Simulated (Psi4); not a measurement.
**B2PLYP/pcseg-1 (density fitting with def2-universal-jkfit, density fitting for correlation, sweep point 2) run of CSeO (carbonyl selenide)**

What is the vertical ionisation energy of CSeO (carbonyl selenide) at B2PLYP/pcseg-1 (density fitting with def2-universal-jkfit, density fitting for correlation, sweep point 2)? 

The calculation is run with Psi4 1.11.

2 further runs of the same task are left out: 2 that didn't finish.

## 1. The system as given

The species is CSeO (3 atoms), meant as a singlet with charge 0. As SMILES, `O=C=[Se]`. The coordinates come from a PBE0-D4/def2-TZVP relaxation.

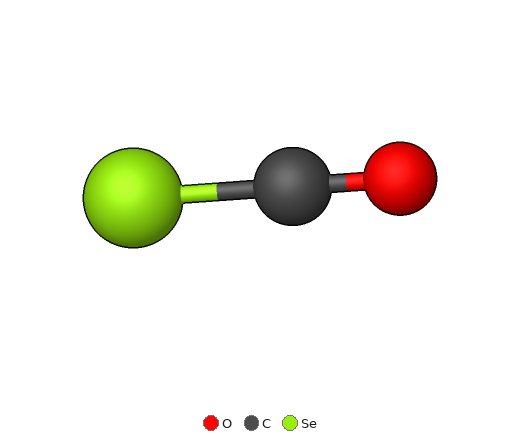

Viewed from a chosen angle; oxygen red, carbon dark grey, selenium green.

## 2. A single-point energy at B2PLYP/pcseg-1 (density fitting with def2-universal-jkfit, density fitting for correlation, sweep point 2)

cose.in

```
memory 1600 MB

molecule m {
  O     -1.54949983     1.88012632    -0.65482790
  C     -0.21565555     0.26168927    -0.09114149
  Se     1.76517428    -2.14179669     0.74596939
  units au
  symmetry c1
}

set {
  reference            rks
  puream               true
  scf_type             df
  dft_radial_points    99
  dft_spherical_points 590
  num_frozen_docc      11
  df_basis_scf         def2-universal-jkfit
}

E, wfn = energy("b2plyp/pcseg-1", return_wfn=True)
```

The run is started by

```bash
$ psi4 -n 1 cose.in cose.out
```

cose.out:

```text
[...]
  Running in c1 symmetry.
[...]
  Nuclear repulsion =  135.757233535080303
[...]
  Multiplicity = 1
[...]
  Nalpha       = 24
  Nbeta        = 24
[...]
    Number of basis functions: 55
[...]
   @DF-RKS iter   1: -2513.60578795473748   -2.62029e+00   1.59584e-02 DIIS/ADIIS
[...]
   @DF-RKS iter   9: -2513.91828793537616   -1.71894e-08   2.90633e-07 DIIS
[...]
    Orbital Energies [Eh]
    ---------------------
    Doubly Occupied:
       1A   -456.718202     2A    -59.101189     3A    -53.003885
       4A    -53.001962     5A    -53.001962     6A    -19.823454
       7A    -10.801752     8A     -8.278759     9A     -6.164756
      10A     -6.153772    11A     -6.153772    12A     -2.370062
      13A     -2.364305    14A     -2.364305    15A     -2.354168
      16A     -2.354168    17A     -1.317069    18A     -0.892597
      19A     -0.658812    20A     -0.562795    21A     -0.562795
      22A     -0.529835    23A     -0.330905    24A     -0.330905
[...]
  @DF-RKS Final Energy: -2513.91828793537616
   => Energetics <=
    Nuclear Repulsion Energy =            135.7572335350803030
    One-Electron Energy =               -3766.9775762114081772
    Two-Electron Energy =                1165.4040164105344957
    DFT Exchange-Correlation Energy =     -48.1019616695827565
    Empirical Dispersion Energy =           0.0000000000000000
    VV10 Nonlocal Energy =                  0.0000000000000000
    Total Energy =                      -2513.9182879353761564
[...]
 Multipole Moments:
 ------------------------------------------------------------------------------------
     Multipole            Electronic (a.u.)      Nuclear  (a.u.)        Total (a.u.)
 ------------------------------------------------------------------------------------
 L = 1.  Multiply by 2.5417464519 to convert [e a0] to [Debye]
 Dipole X            :         -0.0000200            0.0000204            0.0000003
 Dipole Y            :         -0.0000033            0.0000033            0.0000001
 Dipole Z            :         -7.2241264            6.9137847           -0.3103417
 Magnitude           :                                                    0.3103417
[...]
```

Wall time 5.4 s (1 thread of Intel Xeon at 2.70GHz, shared host); peak memory 0.45 GiB.

## 3. The doublet cation, same level

cose.in

```
memory 1.6 GB

molecule geom {
  1 2
  O     -1.54949983     1.88012632    -0.65482790
  C     -0.21565555     0.26168927    -0.09114149
  Se     1.76517428    -2.14179669     0.74596939
  units au
  symmetry c1
}

set {
  basis                pcseg-1
  reference            uks
  puream               true
  scf_type             df
  dft_radial_points    99
  dft_spherical_points 590
  num_frozen_docc      11
  maxiter              100
  df_basis_scf         def2-universal-jkfit
}

energy("b2plyp")
print_variables()
```

The run is started by

```bash
$ psi4 -n 1 cose.in cose.out
```

cose.out:

```text
[...]
  Running in c1 symmetry.
[...]
  Nuclear repulsion =  135.757233535080303
[...]
  Multiplicity = 2
[...]
  Nalpha       = 24
  Nbeta        = 23
[...]
    Number of basis functions: 55
[...]
   @DF-UKS iter   1: -2513.33253227183650   -2.34704e+00   1.39498e-02 DIIS/ADIIS
[...]
   @DF-UKS iter  11: -2513.53752506446472   -5.57484e-08   8.93058e-07 DIIS
[...]
   @S^2 Observed:                7.697488626E-01
[...]
    Orbital Energies [Eh]
    ---------------------
    Alpha Occupied:
       1A   -457.052316     2A    -59.433797     3A    -53.338796
       4A    -53.335431     5A    -53.332943     6A    -20.121494
       7A    -11.073354     8A     -8.613309     9A     -6.499543
      10A     -6.494724    11A     -6.481549    12A     -2.704828
      13A     -2.703134    14A     -2.690800    15A     -2.689792
      16A     -2.686661    17A     -1.596840    18A     -1.214510
      19A     -0.930573    20A     -0.843682    21A     -0.830424
      22A     -0.827683    23A     -0.663569    24A     -0.623290
    Alpha Virtual:
      25A     -0.262577    26A     -0.249907    27A     -0.192408
[...]
  @DF-UKS Final Energy: -2513.53752506446472
   => Energetics <=
    Nuclear Repulsion Energy =            135.7572335350803030
    One-Electron Energy =               -3752.0315768952659710
    Two-Electron Energy =                1150.6824851713317912
    DFT Exchange-Correlation Energy =     -47.9456668756104563
    Empirical Dispersion Energy =           0.0000000000000000
    VV10 Nonlocal Energy =                  0.0000000000000000
    Total Energy =                      -2513.5375250644647167
[...]
 Multipole Moments:
 ------------------------------------------------------------------------------------
     Multipole            Electronic (a.u.)      Nuclear  (a.u.)        Total (a.u.)
 ------------------------------------------------------------------------------------
 L = 1.  Multiply by 2.5417464519 to convert [e a0] to [Debye]
 Dipole X            :         -0.0000190            0.0000204            0.0000014
 Dipole Y            :         -0.0000030            0.0000033            0.0000003
 Dipole Z            :         -6.9493660            6.9137847           -0.0355813
 Magnitude           :                                                    0.0355813
[...]
```

Run time: 7.5 s. Hardware: 1 thread of Intel Xeon at 2.70GHz, shared host; peak memory 0.45 GiB.

## 4. Results

Level: B2PLYP/pcseg-1 (density fitting with def2-universal-jkfit, density fitting for correlation, sweep point 2), 11 core orbitals frozen.

| quantity | value |
| --- | --- |
| singlet CSeO: total energy | -2514.06510 Eh |
| singlet CSeO: HOMO energy (SCF part's orbitals) | -9.00 eV |
| singlet CSeO: LUMO energy (SCF part's orbitals) | 0.45 eV |
| singlet CSeO: HOMO–LUMO gap (SCF part's orbitals) | 9.45 eV |
| doublet cation: total energy | -2513.67525 Eh |
| doublet cation: HOMO energy (SCF part's orbitals) (highest over α and β) | -16.53 eV |
| doublet cation: LUMO energy (SCF part's orbitals) (lowest over α and β) | -11.72 eV |
| doublet cation: ⟨S²⟩ | 0.770 |
| vertical ionisation energy (to the doublet cation) | 10.608 eV |

Removing an electron at fixed nuclei costs 10.61 eV (245 kcal/mol). The negative HOMO energy of the first species, 9.00 eV, lies 1.60 eV below that difference.
